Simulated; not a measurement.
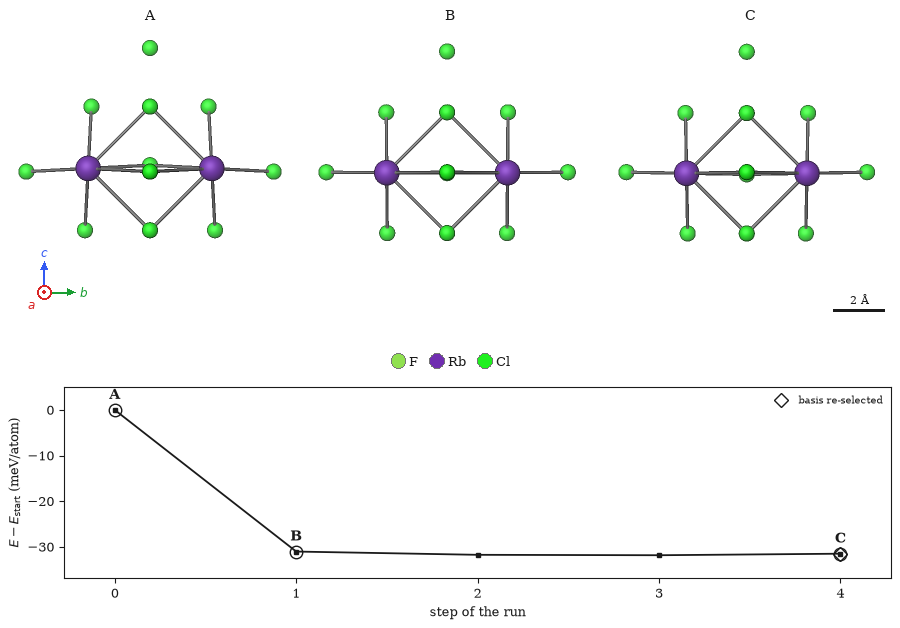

Frames of a relaxation of solid Rb2Cl6F (a generated structure, set up in Fm-3m), marked on the history of the run. A ball-and-stick model of the atoms within 5.0 Å of the atom that moves most (axes of the conventional cell (4 times the calculation's cell)), seen along the a axis. Lengths and directions refer to the drawn axes.

The start is a swapped structure.

Theory: DFT, PAW plane waves, r2SCAN. Set-up: plane-wave cutoff 500 eV; k-point mesh 6 × 6 × 6; occupations gaussian; smearing width 0.1618 eV; no spin polarisation; cell and atoms relaxed; force threshold 0.03 eV/Å; at most 40 steps.

Q: What happens along the run?

A: The largest moves relative to the cell, 0.17 Å, are those of Cl atoms. Rb and F stay in place. Cell: a = b = c 9.888 → 9.628 Å (−2.6 %). Volume −7.7 %. Some distances before and after: Cl–Rb 3.498 → 3.404 Å. Bond angles that change, for instance: Rb–Cl–Rb 175.8° → 178.5°. The space group stays Fm-3m (No. 225). Over 3 accepted moves (4 points after the start) the energy falls by 31.5 meV per atom. Largest force component: 0.49 eV/Å at the start, 0.00021 eV/Å at the end. The pressure goes from −0.18 to 0.00 GPa. The SCF was repeated once at an unchanged geometry on a basis and grid sized afresh for the cell, which shifted the energy by 0.3 meV per atom at most. The run took roughly 2.9 core-minutes on a shared host. Energy changes below include the shifts from bases selected anew. From step 0 to 1: Cl atoms move most (0.14 Å), volume −6.8 %, energy −31.0 meV per atom. From step 1 to 4: Cl atoms move most (0.03 Å), volume −0.9 %, energy −0.5 meV per atom.

Limits of the set-up: an odd number of electrons was run without spin polarisation, which fails if the electron would localise.
